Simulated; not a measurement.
**C11H14FN3: inputs that go wrong**

Aim: try 2 inputs for C11H14FN3 as typed, read how each ends, and find what has to change.

Program: an electronic-structure code, Gaussian basis. Level of theory: the settings change from run to run. These are calculated values, not measurements.

3 further runs of the same task are left out: 3 that didn't finish. Runs told in other sessions of the task aren't counted.

## 1. The geometry

The structure was relaxed beforehand with r2SCAN-D4/def2-SVP.

SMILES `CN(C)c1ccc(F)c(C#N)c1N(C)C`, 29 atoms, charge 0, spin multiplicity 1.

Atoms are counted from 1 here; the program's logs count them from 0.

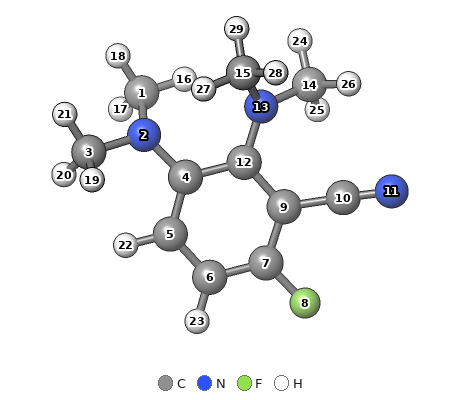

The geometry (carbon grey, nitrogen blue, fluorine green, hydrogen white); atoms are numbered from 1 in the order of the file.

## 2. Attempt 1

in.yaml

```yaml
crystal:
  periodic: [false, false, false]
  atoms:
    - {symbol: C, position_ang: [-1.497538, -1.659967, 0.868180]}
    - {symbol: N, position_ang: [-1.363376, -0.966308, -0.387704]}
    - {symbol: C, position_ang: [-2.512703, -1.188087, -1.241331]}
    - {symbol: C, position_ang: [-0.821814, 0.311758, -0.344333]}
    - {symbol: C, position_ang: [-1.517300, 1.472207, -0.839327]}
    - {symbol: C, position_ang: [-1.026916, 2.723178, -0.832549]}
    - {symbol: C, position_ang: [0.260505, 2.886610, -0.262540]}
    - {symbol: F, position_ang: [0.789654, 4.196195, -0.203886]}
    - {symbol: C, position_ang: [1.100379, 1.829346, 0.093232]}
    - {symbol: C, position_ang: [2.421918, 2.099607, 0.367992]}
    - {symbol: N, position_ang: [3.562322, 2.396489, 0.564776]}
    - {symbol: C, position_ang: [0.561514, 0.506543, 0.020566]}
    - {symbol: N, position_ang: [1.335125, -0.622016, 0.484478]}
    - {symbol: C, position_ang: [2.272569, -0.510851, 1.622826]}
    - {symbol: C, position_ang: [1.471952, -1.737140, -0.346901]}
    - {symbol: H, position_ang: [-0.596045, -1.561714, 1.465216]}
    - {symbol: H, position_ang: [-2.356895, -1.297277, 1.441695]}
    - {symbol: H, position_ang: [-1.677680, -2.711292, 0.665414]}
    - {symbol: H, position_ang: [-2.363258, -0.729888, -2.285525]}
    - {symbol: H, position_ang: [-3.442327, -0.676101, -0.818371]}
    - {symbol: H, position_ang: [-2.719231, -2.215886, -1.357977]}
    - {symbol: H, position_ang: [-2.516608, 1.338348, -1.107216]}
    - {symbol: H, position_ang: [-1.603957, 3.629241, -1.100105]}
    - {symbol: H, position_ang: [2.244124, -1.412982, 2.159320]}
    - {symbol: H, position_ang: [1.962886, 0.332137, 2.244236]}
    - {symbol: H, position_ang: [3.305363, -0.283008, 1.306317]}
    - {symbol: H, position_ang: [0.627411, -1.770951, -1.109094]}
    - {symbol: H, position_ang: [2.506185, -1.615368, -0.945530]}
    - {symbol: H, position_ang: [1.512456, -2.615377, 0.164955]}
basis:
  gaussian: {orbitals: def2-TZVPPP}
hamiltonian: {xc: {name: PBE0}}
scf: {omitted_lower_state_checks: [starts]}
```

Command:

```bash
> dft run in.yaml --threads 4 --pin off --events-out ev --progress --plain --max-ram 6963MiB
```

The log of the run:

```text
Error: <dir> can't be read: No such file or directory (os error 2)
```

It took 0.05 s on 4 threads of Arm Neoverse V2, shared host.

What is wrong: The program refused the input before any cycle. Its message: «<dir> can't be read: No such file or directory (os error 2)» The program finds no basis under the name given. What to do: choose a basis that the program's library holds for every element. Its coordinates are also moved off the relaxed structure.

## 3. Attempt 2

in.yaml

```yaml
crystal:
  periodic: [false, false, false]
  atoms:
    - {symbol: C, position_ang: [-1.489734, -1.656714, 0.852218]}
    - {symbol: N, position_ang: [-1.373118, -0.966521, -0.425010]}
    - {symbol: C, position_ang: [-2.531822, -1.161574, -1.265638]}
    - {symbol: C, position_ang: [-0.800046, 0.320494, -0.395215]}
    - {symbol: C, position_ang: [-1.528619, 1.442105, -0.819010]}
    - {symbol: C, position_ang: [-1.016122, 2.742653, -0.774548]}
    - {symbol: C, position_ang: [0.267687, 2.921564, -0.299021]}
    - {symbol: F, position_ang: [0.800080, 4.146007, -0.252648]}
    - {symbol: C, position_ang: [1.068923, 1.831036, 0.095289]}
    - {symbol: C, position_ang: [2.440438, 2.103246, 0.369015]}
    - {symbol: N, position_ang: [3.565175, 2.346260, 0.560879]}
    - {symbol: C, position_ang: [0.549184, 0.502640, 0.066982]}
    - {symbol: N, position_ang: [1.311169, -0.579126, 0.487602]}
    - {symbol: C, position_ang: [2.262776, -0.485435, 1.576820]}
    - {symbol: C, position_ang: [1.512172, -1.713941, -0.394793]}
    - {symbol: H, position_ang: [-0.570178, -1.528182, 1.436982]}
    - {symbol: H, position_ang: [-2.343619, -1.274785, 1.450671]}
    - {symbol: H, position_ang: [-1.646686, -2.733253, 0.677227]}
    - {symbol: H, position_ang: [-2.355095, -0.738227, -2.265577]}
    - {symbol: H, position_ang: [-3.463120, -0.712074, -0.855376]}
    - {symbol: H, position_ang: [-2.711861, -2.242558, -1.375469]}
    - {symbol: H, position_ang: [-2.558939, 1.305958, -1.152053]}
    - {symbol: H, position_ang: [-1.607411, 3.607106, -1.082599]}
    - {symbol: H, position_ang: [2.241430, -1.436131, 2.140043]}
    - {symbol: H, position_ang: [1.978211, 0.324704, 2.262076]}
    - {symbol: H, position_ang: [3.302439, -0.307501, 1.246700]}
    - {symbol: H, position_ang: [0.680420, -1.789570, -1.105949]}
    - {symbol: H, position_ang: [2.464541, -1.620776, -0.953289]}
    - {symbol: H, position_ang: [1.551728, -2.647406, 0.193690]}
basis:
  gaussian: {orbitals: STO-3G, final_grid: {core_spheres: 8, valence_spheres: 7, degree: 23}}
magnetization: {spin_polarized: true, initial_magnetization: 2}
hamiltonian: {xc: {name: HF}, dispersion: d2}
scf: {omitted_lower_state_checks: [starts]}
output: {forces: true}
```

Launched as before.

The log of the run:

```text
Error: YAML parse error: error: line 36 column 43: hamiltonian.dispersion: `d2` is not `none`, `rvv10`, `d3bj`, `d3bjatm`, `d4` or a map `{method: …, s8: …, a1: …, a2_bohr: …}` (numbers without units, a2 in bohr) or `{method: …, functional: …}`
  --> <input>:36:43
   |
34 |   gaussian: {orbitals: STO-3G, final_grid: {core_spheres: 8, valence_spheres: 7, degree: 23}}
35 | magnetization: {spin_polarized: true, initial_magnetization: 2}
36 | hamiltonian: {xc: {name: HF}, dispersion: d2}
   |                                           ^ hamiltonian.dispersion: `d2` is not `none`, `rvv10`, `d3bj`, `d3bjatm`, `d4` or a map `{method: …, s8: …, a1: …, a2_bohr: …}` (numbers without units, a2 in bohr) or `{method: …, functional: …}`
37 | scf: {omitted_lower_state_checks: [starts]}
38 | output: {forces: true}
   |
```

It took 0.05 s on 4 threads of Arm Neoverse V2, shared host.

**Diagnosis.** Refused before any calculation. d2 isn't among the dispersion terms that the program offers. It also asks for charge 0 and multiplicity 3, another species or state than the molecule above. Cure: name d3bj, d3bjatm, d4 or rvv10, or leave the key out, and set charge and spin to those of the species named.

## 4. How the tries ended

```csv
attempt,level,ended,cause,time
1,PBE0/def2-TZVPPP,refused,the program finds no basis under the name given,0.05 s
2,HF/STO-3G,refused,d2 isn't among the dispersion terms that the program offers,0.05 s
```

2 refused. A refusal costs next to no computing time.
